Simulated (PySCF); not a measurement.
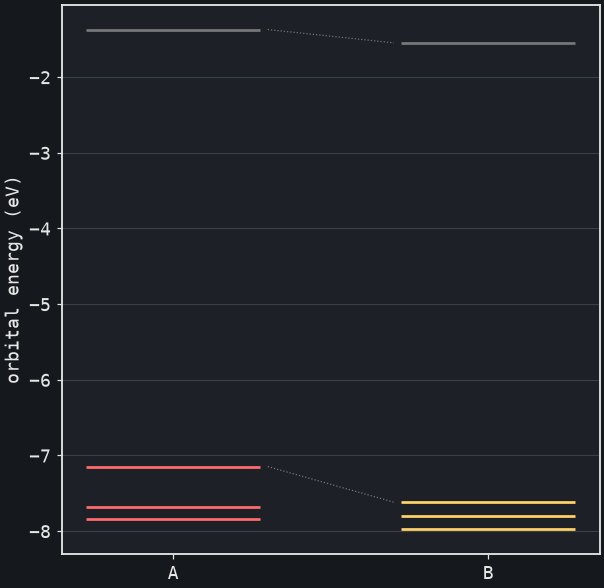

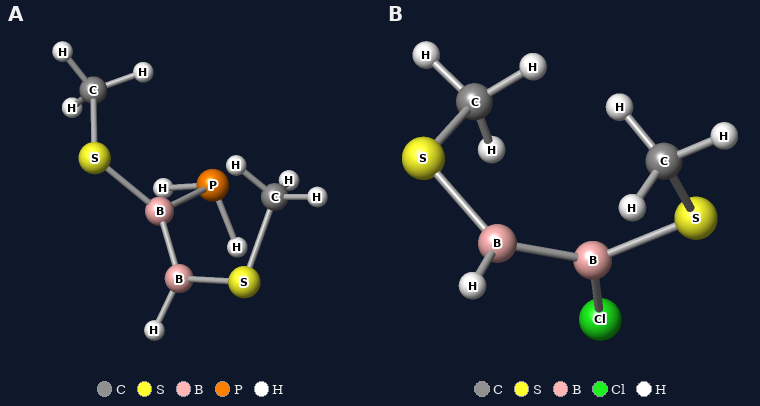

Related molecules: A is C₂H₉B₂PS₂, SMILES CSBB(P)SC; B is C₂H₇B₂ClS₂, SMILES CSBB(Cl)SC. Frontier orbital energies, PBE0/def2-SVPD, PySCF 2.14.0, at a GFN2-xTB geometry (no frequency check); drawn are at most three filled levels and, in grey, the LUMO with any level within 0.03 eV of it; dotted lines join the HOMOs and the LUMOs.

What does the change do to the frontier levels?

Answer. From A to B the HOMO falls by 0.47 eV and the LUMO falls by 0.18 eV, so the separation goes from 5.78 to 6.07 eV.

Limits of at least one run: one conformer of a flexible molecule; the tight-binding geometry is rougher than a DFT one and adds to the error.

Of two timed runs behind this (TDDFT PBE0/def2-SVPD; inputs of 14 to 16 atoms), the shorter took 66 s of wall time and the longer 80 s, on one thread of Arm Neoverse N1. The hosts were shared with other jobs, which can slow a run.
